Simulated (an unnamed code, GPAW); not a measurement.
# Geometry or basis: what sets the conductance of a Ru chain with two Si atoms in line, part 2 of 4

How well does a Ru chain with two Si atoms in line conduct once its atoms have relaxed, and how much do cheaper levels lose?

GPAW 26.7.0 and the unnamed code; unnamed-code plane waves; relaxation of the junction with the lead ends held; PAW set soft_1 (the session's first sound run).

So far. Step 2 (Relaxation): The relaxation lowered the energy of the cell by 0.956 eV.

## (3) Plane-wave reference (PBE)

A plane-wave run comes first: its basis does not favour the atoms, so it serves as the reference for the orbital bases.

This step: unnamed-code plane waves; Landauer transmission by layers, zero bias; PAW set soft_1 (unnamed code).

Input file input.yaml:

```yaml
crystal:
  lattice:
    - [9.0, 0.0, 0.0]
    - [0.0, 9.0, 0.0]
    - [0.0, 0.0, 40.346]
  atoms:
    - { symbol: Ru, position: [0.5, 0.5, 0.0278838051] }
    - { symbol: Ru, position: [0.5, 0.5, 0.0836514153] }
    - { symbol: Ru, position: [0.5, 0.5, 0.1394190254] }
    - { symbol: Ru, position: [0.5, 0.5, 0.1951866356] }
    - { symbol: Ru, position: [0.5, 0.5, 0.2509542458] }
    - { symbol: Ru, position: [0.5, 0.5, 0.3067218559] }
    - { symbol: Ru, position: [0.5640879901, 0.4489329213, 0.3597566286] }
    - { symbol: Ru, position: [0.4992443072, 0.510579971, 0.4103974693] }
    - { symbol: Si, position: [0.5348686606, 0.485188687, 0.4703844645] }
    - { symbol: Si, position: [0.5347567122, 0.4852383478, 0.5295315094] }
    - { symbol: Ru, position: [0.491213939, 0.4930251589, 0.5895781682] }
    - { symbol: Ru, position: [0.5807773887, 0.4896880695, 0.6402160324] }
    - { symbol: Ru, position: [0.5, 0.5, 0.6932781441] }
    - { symbol: Ru, position: [0.5, 0.5, 0.7490457542] }
    - { symbol: Ru, position: [0.5, 0.5, 0.8048133644] }
    - { symbol: Ru, position: [0.5, 0.5, 0.8605809746] }
    - { symbol: Ru, position: [0.5, 0.5, 0.9163485847] }
    - { symbol: Ru, position: [0.5, 0.5, 0.9721161949] }
kpoints:
  mp_grid: { grid: [1, 1, 2] }
hamiltonian:
  xc: pbe
  pseudopotentials: { kind: paw, paw: { folder: soft_1 } }
scf:
  occupations: { method: fermi_dirac, width: 0.1 }
output:
  transmission:
    leads: [[0, 1]]
    e_range: [-2, 2]
    de: 0.025
    kmesh: [1, 1]
    reduced_basis: true
  write_potential: true
  write_density: true
  volumetric_format: npy
  elf: true
```

Run with:

```bash
dft run input.yaml --threads 4 --pin off --max-ram 8192MiB --backend cpu --events-out ev --progress --plain --runs-dir out
```

Numbers of over 12 decimals in the logs are rounded to 6 here.

The program printed:

```text
[...]
Crystal: 18 atoms, lattice volume = 3268.026 Å³
Basis set: ecut = 420 eV, 63803 PW (Γ)
Bands: 159, of which v1, the nominal top of the filled ones, is band 132 counted from 1 (131 counted from 0)
Symmetry: 1 space group operations
[...]
k-points: 2
[...]
SCF iter   1: F=—  HF=-95265.830697 eV  |F-HF|=—  |Δ(HF+E_count)|=         —  Δρ=1.82e-2  dr2=9.33e0  ethr=3.10e-3  ⟨swp⟩=7.5  Hψ=1175  notcnv=0
[...]
SCF iter  11: F=-95263.676013 eV  HF=-95263.676013 eV  |F-HF|=5.40e-8  |Δ(HF+E_count)|=   1.32e-7  Δρ=1.34e-6  dr2=9.60e-8  ethr=3.79e-11  ⟨swp⟩=7.0  Hψ=925  notcnv=0
SCF 1 converged in 11 iterations: F = -95263.676013 eV  dr2 = 9.60e-8
[...]
transmission: 50 of 300 steps passed
transmission: 100 of 300 steps passed
[...]
transmission: 300 of 300 steps passed
WARN: The output density's exchange-correlation potential varies sharply where the density is thin. Do not read a vacuum level from v_tot or v_xc, or from such a field of the output density. On a cell that repeats whose density bears no net charge and no dipole along the vacuum's axis use v_es (v_loc + v_h of the components); under efield.dipole_correction with no amplitude use v_es + v_field, which holds any externa [...]
SCF converged after 11 iterations
Free energy (F): -95263.676013 eV
[...]
Internal energy: -95261.924413 eV  (E = F + TS)
E sigma→0 (E₀):  -95262.800213 eV
Entropy (-TS):   -1.751600 eV (-97.311 meV/atom)
Fermi energy:    -2.956241 eV
[...]
--- Band table (eV) ---
  k-point 0: bands = [... 128 lower, -3.0745, -2.9956, -2.9931, -2.9683, -2.9500, -2.9024, -2.8883, -2.8506, ... 23 higher]
  k-point 1: bands = [... 128 lower, -3.1203, -2.9940, -2.9898, -2.9808, -2.9179, -2.8997, -2.8485, -2.8451, ... 23 higher]
--- Transmission ---
  basis      : 717 plane waves across, 50 finite elements along
  points     : 1, standing for a mesh of 1 x 1
  filling    : by the input's occupations and mesh, since the crystals that have channels conduct as metals do. If one of these is a semiconductor, that mesh has misplaced its level
  energies   : 161 from -2.000000 to 2.000000 eV about the Fermi level, 0.025000 eV apart; the leads are filled to 0.000000 eV, and channels, transmission and decay are at 0.000000 eV
  crystal 0  : Ru1, at the sites [0, 1], period 2.2500 Å, over 27.00 Å; its Hamiltonian steps by up to 2.4 meV
    offset         : up to 0.0000 Å between an atom of the period and one for which it stands
    filled         : 12.3 meV under the level at which it is neutral
    channels       : 6.000000e0 a spin
    conductance    : 5.7388e14 S/m² at 300 K; may be off by some 0.0 % by where its bands' edges are placed, 0.0 % from the distance to neutral
  junction   : crystal 0 to crystal 0, 0.70 to 38.79 Å
    transmission   : 1.930273e0 a spin
    error estimate : 7.273413e-4 a spin from the reduction of the transverse basis, at the most 3.060179e-3 at 0.125000 eV
    conductance    : 1.8429e14 S/m² at 300 K (1.8428e14 on every other energy)
    error estimate : 0.0 % from the energy spacing and 0.0 % from band edges of the leads and from resonances (wavevectors taken as independent; lower de), 0.1 % from the reduction of the transverse basis, 0.7 % from the steps of its leads' Hamiltonians or their offsets (lay more layers), 1.7 % from the distance to neutral
    resistance     : 3.6839e-3 Ω µm² beyond half of each lead's own
```

Elapsed: 2.6 min, on 4 threads of Arm Neoverse V1, shared host; peak memory 4.8 GiB.

The column dr2 measures how far the density is from self-consistency, as an energy; F and HF (Harris–Foulkes) agree once it is small.

Numbers from this step:

```
free energy                                             : -95263.6760 eV
lead level                                              : 0 eV from the Fermi level
transmission at the Fermi level (one spin)              : 1.930
open channels of the lead at the Fermi level (one spin) : 6
step of the potential along the lead                    : 2.4 meV
offset of the lead                                      : 0 Å
filling of the lead less its bulk value, in size        : 12.3 meV
conductance                                             : 1.927 G₀
```

One spin. The transmission, zone mean by energy, zero at the Fermi level:

| energy (eV) | transmission, zone mean |
| --- | --- |
| -2.0000 | 0.787 |
| -1.7500 | 0.850 |
| -1.5000 | 1.01 |
| -1.2500 | 0.271 |
| -1.0000 | 0.716 |
| -0.7500 | 1.12 |
| -0.5750 | 1.94 |
| -0.5000 | 1.90 |
| -0.2500 | 1.72 |
| 0.0000 | 1.93 |
| 0.1000 | 2.15 |
| 0.2500 | 1.86 |
| 0.5000 | 2.13 |
| 0.7500 | 1.75 |
| 1.0000 | 1.14 |
| 1.2500 | 0.904 |
| 1.5000 | 0.833 |
| 1.7500 | 0.824 |
| 1.9250 | 1.18 |
| 2.0000 | 1.12 |

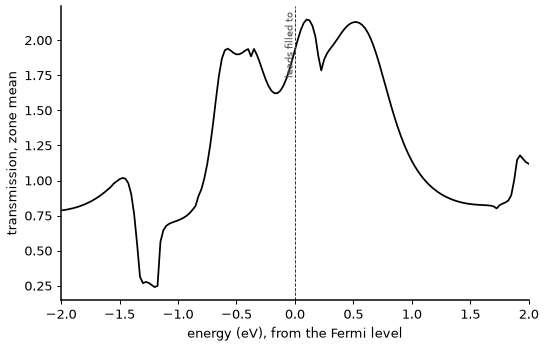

Transmission, zone mean against energy.

One spin. The open channels, zone mean by energy, zero at the Fermi level:

| energy (eV) | open channels, zone mean |
| --- | --- |
| -2.000 | 3 |
| -1.500 | 3 |
| -1.000 | 6 |
| -0.500 | 6 |
| 0.000 | 6 |
| 0.500 | 4 |
| 1.000 | 4 |
| 1.500 | 4 |
| 2.000 | 3 |

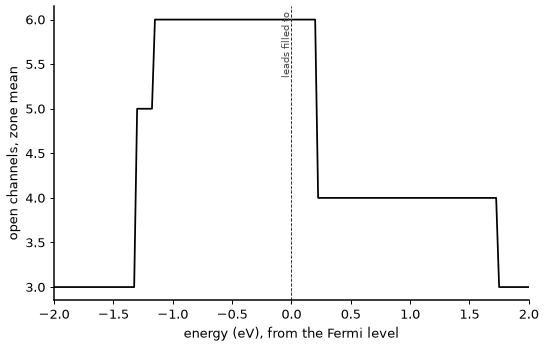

Open channels, zone mean, plotted against energy.

Crystal 0, spin -, k parallel (0, 0); distinct values, listed up to 1.5 1/Å. The Im kz of the slowest decaying states by energy, zero at the Fermi level:

| energy (eV) | decay 1 (Å⁻¹) | decay 2 (Å⁻¹) | decay 3 (Å⁻¹) | decay 4 (Å⁻¹) |
| --- | --- | --- | --- | --- |
| -2.0000 | 0.500 | 0.608 | 0.609 | 1.26 |
| -1.7500 | 0.417 | 0.492 | 0.493 | 1.23 |
| -1.5000 | 0.314 | 0.326 | 0.327 | 1.21 |
| -1.2500 | 0.152 | 1.18 | 1.18 | 1.25 |
| -1.0000 | 1.15 | 1.15 | 1.22 | 1.33 |
| -0.7500 | 1.12 | 1.12 | 1.20 | 1.31 |
| -0.5000 | 1.09 | 1.09 | 1.17 | 1.28 |
| -0.2500 | 1.06 | 1.06 | 1.14 | 1.25 |
| 0.0000 | 1.03 | 1.03 | 1.11 | 1.23 |
| 0.2500 | 0.127 | 0.128 | 1.00 | 1.00 |
| 0.5000 | 0.343 | 0.343 | 0.969 | 0.969 |
| 0.7500 | 0.455 | 0.455 | 0.936 | 0.936 |
| 1.0000 | 0.535 | 0.535 | 0.901 | 0.902 |
| 1.2500 | 0.598 | 0.598 | 0.866 | 0.866 |
| 1.5000 | 0.649 | 0.830 | 0.830 | 0.912 |
| 1.7500 | 0.0536 | 0.692 | 0.692 | 0.793 |
| 2.0000 | 0.186 | 0.729 | 0.729 | 0.755 |

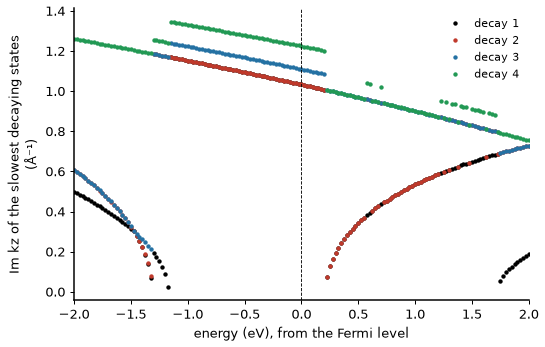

Im kz of the slowest decaying states, plotted against energy.

Crystal 0, spin -, k parallel (0, 0). Table of Re kz of states that move upwards by energy, zero at the Fermi level:

| energy (eV) | channel 1 (Å⁻¹) | channel 2 (Å⁻¹) | channel 3 (Å⁻¹) | channel 4 (Å⁻¹) | channel 5 (Å⁻¹) | channel 6 (Å⁻¹) |
| --- | --- | --- | --- | --- | --- | --- |
| -2.0000 | -0.758 | -0.757 | 0.629 | - | - | - |
| -1.7500 | -0.712 | -0.712 | 0.656 | - | - | - |
| -1.5000 | -0.669 | -0.668 | 0.684 | - | - | - |
| -1.2500 | -0.626 | -0.626 | 0.198 | 0.200 | 0.713 | - |
| -1.0000 | -0.585 | -0.585 | 0.228 | 0.445 | 0.446 | 0.742 |
| -0.7500 | -0.545 | -0.545 | 0.355 | 0.612 | 0.613 | 0.773 |
| -0.5000 | -0.506 | -0.505 | 0.446 | 0.760 | 0.760 | 0.805 |
| -0.2500 | -0.467 | -0.466 | 0.519 | 0.840 | 0.908 | 0.908 |
| 0.0000 | -0.428 | -0.427 | 0.580 | 0.878 | 1.08 | 1.08 |
| 0.2500 | -0.389 | -0.388 | 0.633 | 0.919 | - | - |
| 0.5000 | -0.349 | -0.349 | 0.679 | 0.964 | - | - |
| 0.7500 | -0.310 | -0.309 | 0.720 | 1.01 | - | - |
| 1.0000 | -0.269 | -0.268 | 0.756 | 1.07 | - | - |
| 1.2500 | -0.227 | -0.227 | 0.789 | 1.14 | - | - |
| 1.5000 | -0.184 | -0.183 | 0.819 | 1.22 | - | - |
| 1.7500 | -0.138 | -0.137 | 0.848 | - | - | - |
| 2.0000 | -0.0873 | -0.0865 | 0.875 | - | - | - |

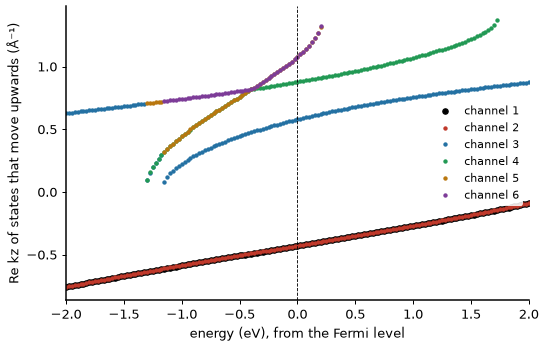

Re kz of states that move upwards against energy.

The electrostatic potential energy of an electron (with the applied field's), less the Fermi level, planar mean oscillates, so the rows of the table below give means over windows of 2.24 Å about each position, cut where the curve ends. Its first 14 maxima inside the range that stand out by 2 % of the span (Å: eV): 2.2: 4.62, 4.5: 4.61, 6.7: 4.60, 9.0: 4.60, 11.2: 4.53, 13.4: 4.36, 15.5: 4.18, 17.8: 4.55, 20.2: 4.56, 22.6: 4.55, 24.8: 4.18, 26.9: 4.36, 29.1: 4.53, 31.4: 4.60. Its first 14 minima: 1.2: 2.54, 3.4: 2.54, 5.7: 2.52, 7.9: 2.52, 10.2: 2.49, 12.4: 2.41, 14.5: 2.35, 16.6: 2.29, 19.0: 3.43, 21.2: 3.42, 23.8: 2.29, 25.9: 2.35, 27.9: 2.41, 30.2: 2.49.

Table of electrostatic potential energy of an electron (with the applied field's), less the Fermi level, planar mean by z; means over each step:

| z (Å) | electrostatic potential energy of an electron (with the applied field's), less the Fermi level, planar mean (eV) |
| --- | --- |
| 1.12 | 3.60 |
| 3.36 | 3.60 |
| 5.60 | 3.59 |
| 7.84 | 3.59 |
| 10.08 | 3.56 |
| 12.32 | 3.47 |
| 14.56 | 3.36 |
| 16.80 | 3.39 |
| 19.04 | 3.92 |
| 21.28 | 3.92 |
| 23.52 | 3.40 |
| 25.76 | 3.36 |
| 28.00 | 3.47 |
| 30.24 | 3.56 |
| 32.48 | 3.59 |
| 34.72 | 3.59 |
| 36.96 | 3.60 |
| 39.20 | 3.54 |

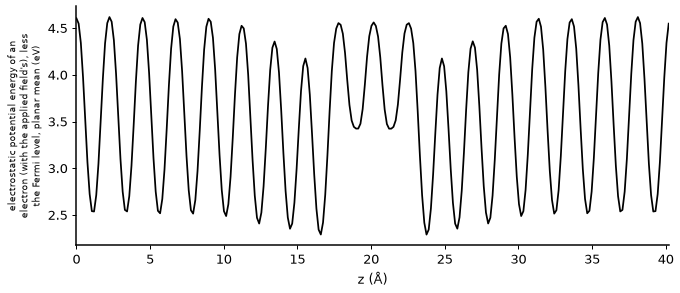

Electrostatic potential energy of an electron (with the applied field's), less the Fermi level, planar mean, plotted against z.

The valence density, planar mean oscillates, so the rows of the table below give means over windows of 2.24 Å about each position, cut where the curve ends. Its first 14 maxima inside the range that stand out by 2 % of the span (Å: e/Å³): 1.2: 0.176, 3.4: 0.177, 5.7: 0.177, 7.9: 0.177, 10.2: 0.178, 12.4: 0.179, 14.5: 0.180, 16.6: 0.178, 18.4: 0.0230, 21.8: 0.0229, 23.8: 0.178, 25.9: 0.180, 27.9: 0.179, 30.2: 0.178. Its first 14 minima: 2.2: 0.0257, 4.5: 0.0257, 6.7: 0.0256, 9.0: 0.0259, 11.2: 0.0256, 13.4: 0.0289, 15.5: 0.0323, 17.8: 0.0190, 20.2: 0.0187, 22.6: 0.0189, 24.8: 0.0323, 26.9: 0.0289, 29.1: 0.0256, 31.4: 0.0259.

Valence density, planar mean against z; means over each step:

| z (Å) | valence density, planar mean (e/Å³) |
| --- | --- |
| 1.12 | 0.0881 |
| 3.36 | 0.0881 |
| 5.60 | 0.0880 |
| 7.84 | 0.0881 |
| 10.08 | 0.0881 |
| 12.32 | 0.0887 |
| 14.56 | 0.0905 |
| 16.80 | 0.0868 |
| 19.04 | 0.0211 |
| 21.28 | 0.0211 |
| 23.52 | 0.0866 |
| 25.76 | 0.0906 |
| 28.00 | 0.0887 |
| 30.24 | 0.0881 |
| 32.48 | 0.0881 |
| 34.72 | 0.0880 |
| 36.96 | 0.0881 |
| 39.20 | 0.0916 |

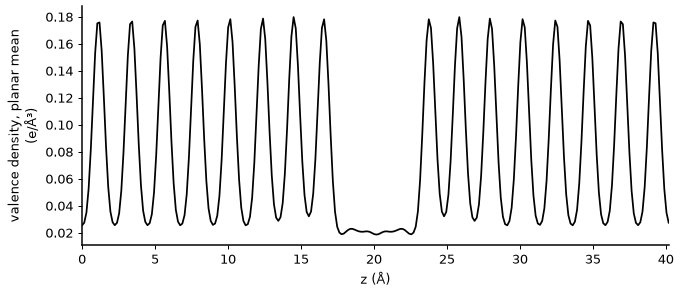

Valence density, planar mean against z.

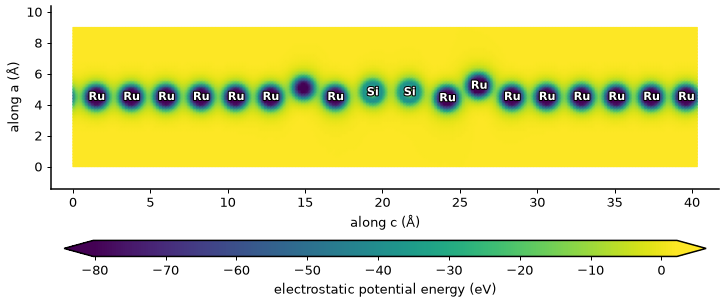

Electrostatic potential energy in the ca plane at fractional y = 0.490, with atoms of Ru and Si within 0.2 Å of it. With pseudopotentials it is smooth inside the atoms' cores, unlike the true potential.

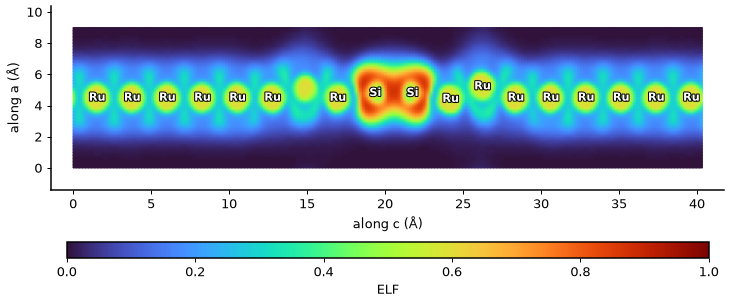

ELF in the ca plane at fractional y = 0.490, with atoms of Ru and Si within 0.2 Å of it. It is the smooth field of the valence electrons, not physical close to the nuclei.

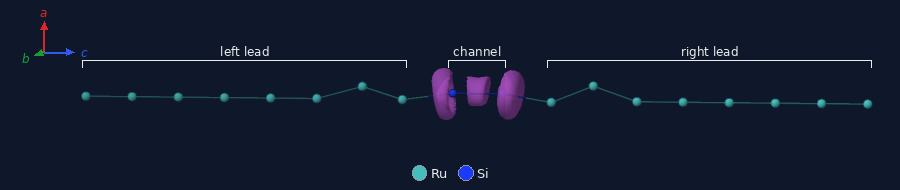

Surface of ELF = 0.79.

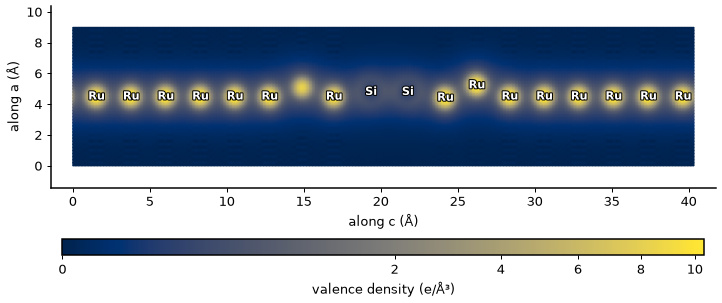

Valence density in the ca plane at fractional y = 0.490, with atoms of Ru and Si within 0.2 Å of it. It is the smooth field of the valence electrons, not physical close to the nuclei. The colour scale is stretched toward low values.

T at the Fermi level is 1.93 of 6 open channels a spin.

(Part 2 of 4 ends here.)

[Logs are printed without paths, hosts, clocks, repeated set-up lines and the standing remarks that a program may print on its own settings, such as how far it seeks lower states.]

[Hosts, paths, dates, database ids (printed as entryN), source tags and the programs' standing remarks are cut or masked in the printed files.]
